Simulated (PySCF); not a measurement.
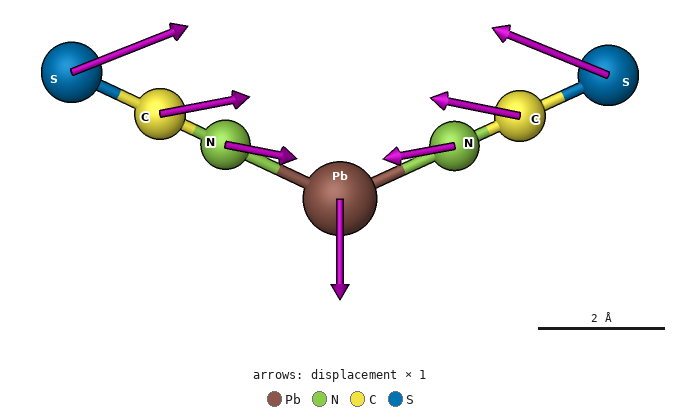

A relaxation of PbC₂N₂S₂ (charge +2). The starting structure is drawn; purple arrows show the displacements, at their true length. The two geometries are superimposed by the best rigid fit.

The picture is a ball-and-stick view, seen from a free direction.

All numbers below come from RKS PBE0, Pb def2-SVP with ECP60, N def2-SVP, C def2-SVP, S def2-SVP; non-relativistic Hamiltonian with scalar-relativistic core potentials; density fitting in PySCF. Set-up: symmetry kept (C2v).

Question: What happened in the run?

Answer: The largest moves after the best rigid fit, 2.09 Å, are those of S atoms. Largest moves by element: S 2.09 Å, Pb 1.64 Å, C 1.53 Å, N 1.22 Å. Near-neighbour distances that change, for instance: N–N 3.803 → 1.399 Å, N–Pb 2.083 → 2.378 Å, C–S 1.610 → 1.524 Å, C–N 1.190 → 1.264 Å. New bonds form: N–N (3.80 → 1.40 Å). Bond angles that change, for instance: N–Pb–N 131.8° → 34.2°, Pb–N–C 180.0° → 158.7°, N–C–S 180.0° → 176.1°. The energy falls by 70.3 kcal/mol in 30 geometry steps. Largest force component: 5.2 eV/Å at the start, 0.019 eV/Å at the end. The run took 3.6 min on 2 threads of Arm Neoverse V1, on a shared host, peak memory 0.83 GiB.
